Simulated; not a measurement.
# C7H18Sn (SnMeEt3): what the fields show

The calculation's input:

```
crystal:
  periodic: [false, false, false]
  atoms:
    - {symbol: Sn, position_ang: [0.001336, -0.008573, 0.021218]}
    - {symbol: C, position_ang: [-0.018005, -0.019546, 2.190369]}
    - {symbol: H, position_ang: [0.436702, -0.945061, 2.575366]}
    - {symbol: H, position_ang: [-1.050296, 0.043328, 2.567146]}
    - {symbol: H, position_ang: [0.549151, 0.836927, 2.585804]}
    - {symbol: C, position_ang: [2.070609, -0.052247, -0.657799]}
    - {symbol: C, position_ang: [2.838750, -1.276006, -0.162543]}
    - {symbol: H, position_ang: [2.553272, 0.879634, -0.315494]}
    - {symbol: H, position_ang: [2.062992, -0.010550, -1.760860]}
    - {symbol: H, position_ang: [3.886737, -1.276274, -0.510794]}
    - {symbol: H, position_ang: [2.866351, -1.324001, 0.939063]}
    - {symbol: H, position_ang: [2.383158, -2.216730, -0.514835]}
    - {symbol: C, position_ang: [-0.984704, 1.804061, -0.677102]}
    - {symbol: C, position_ang: [-0.294978, 3.082896, -0.206295]}
    - {symbol: H, position_ang: [-2.030284, 1.769299, -0.324785]}
    - {symbol: H, position_ang: [-1.027260, 1.761006, -1.779304]}
    - {symbol: H, position_ang: [-0.816221, 3.989554, -0.561035]}
    - {symbol: H, position_ang: [-0.254756, 3.145519, 0.894213]}
    - {symbol: H, position_ang: [0.744025, 3.146503, -0.570917]}
    - {symbol: C, position_ang: [-1.064288, -1.766412, -0.699906]}
    - {symbol: C, position_ang: [-2.541691, -1.774060, -0.312453]}
    - {symbol: H, position_ang: [-0.547967, -2.655733, -0.298618]}
    - {symbol: H, position_ang: [-0.943604, -1.806096, -1.796438]}
    - {symbol: H, position_ang: [-3.060929, -2.678059, -0.676814]}
    - {symbol: H, position_ang: [-2.679214, -1.743969, 0.781593]}
    - {symbol: H, position_ang: [-3.078885, -0.905409, -0.728791]}
basis:
  gaussian: {orbitals: def2-TZVP, initial_orbitals: start.molden}
hamiltonian: {xc: pbe0, dispersion: d4}
scf: {omitted_lower_state_checks: [starts]}
output: {orbitals: {seedname: orbitals}}
```

Launched as:

```sh
dft run in.yaml --threads 6 --pin off --events-out ev --progress --plain --max-ram 7833MiB
```

Geometry: r2SCAN-D4/def2-SVP; core potentials replace the inner electrons of Sn.

Theory: RKS PBE0-D4/def2-TZVP.

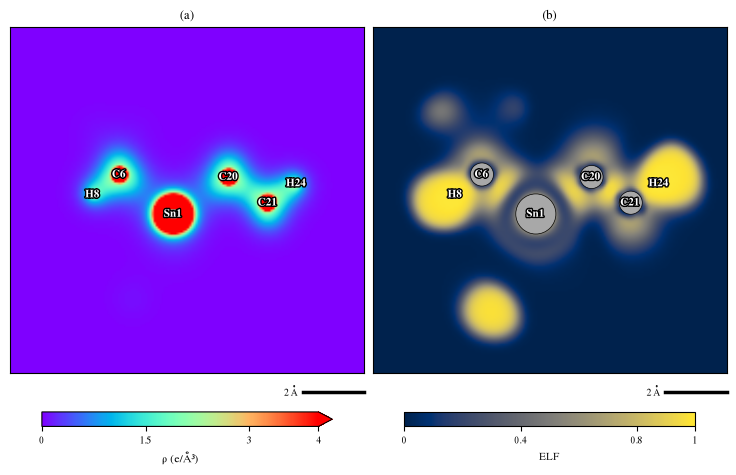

Figure 1. (a) electron density; (b) ELF on the plane of atoms Sn1, C20 and C21. Grey discs cover the atomic cores in the ELF map.

> Interpret the plot.

- Atoms in the plane: Sn, C and H.
- C–C (1.53 Å): ρ at the midpoint is about 1.6 e/Å³; the ELF peaks at about 0.95 between the atoms; localised, covalent bonding.
- C–Sn (2.18 Å): ρ is about 0.68 e/Å³ halfway; the ELF peaks at about 0.90 in the valence shell of C, 0.7 Å from its nucleus, and drops to about 0.20 between the two atoms.
- C–H (1.10 Å): ρ at the midpoint is about 1.9 e/Å³; the ELF climbs to about 1 towards the hydrogen, as it does in any bond to H (a covalent bond by its length).

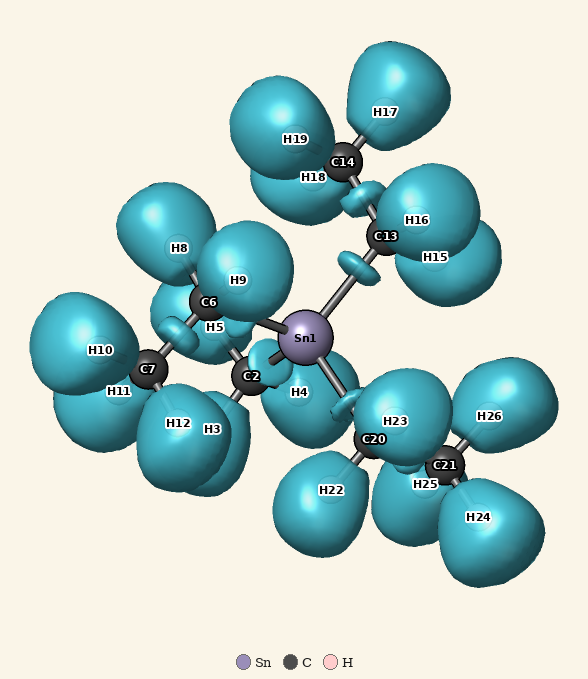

Figure 2. Isosurface of the electron localisation function at 0.85 (cyan), seen at an oblique angle. Only the valence region is drawn (cores and ρ < 0.01 e/Å³ removed).

> What do the ELF domains correspond to?

At this value the surface marks out three regions between bonded C–C atoms (shared pairs), 18 regions around hydrogen nuclei and four lobes of the valence shell of C pointing towards Sn (polar bonds). Along the contacts the grid gives the following. C–Sn (2.17 Å): the ELF peaks at about 0.90 in the valence shell of C, 0.6 Å from its nucleus, and drops to about 0.20 between the two atoms.

The PBE0-D4/def2-TZVP single point behind this (26 atoms in its input) took 14 s of wall time on 6 threads of AMD EPYC 7R43. The host was shared with other jobs. The program was a development build.
